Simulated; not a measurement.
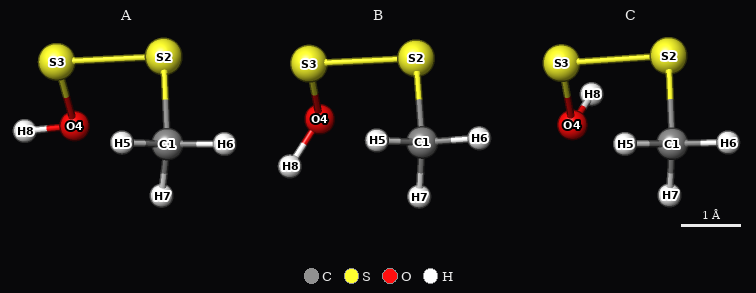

3 geometries from a converged minimum-energy path of CH4OS2, shuffled. The picture is a ball-and-stick view, seen from a free direction.

Theory: RKS B3LYP-D4/6-31G*. Set-up: 5 movable images; climbing image; force threshold 0.05 eV/Å; iteration limit 60; starting path through a guess of the saddle point.

### Which of them lies highest in energy?

A. In order along the path, whose images run from 0 to 6: B (image 1, +1.1 kcal/mol), A (image 3, +5.8 kcal/mol), C (image 6, −1.3 kcal/mol). The motion is a rotation about the S3–O4 bond by about 185°. No bond forms or breaks between the ends. Bond angles that change up to the highest image, for instance: S2–S3–O4 106.7° → 100.4°, S3–O4–H8 106.9° → 104.6°.

Cost: 73 s on 1 thread of Intel(R) Xeon(R) 6975P-C (Granite Rapids) (shared host), peak memory 0.16 GiB.
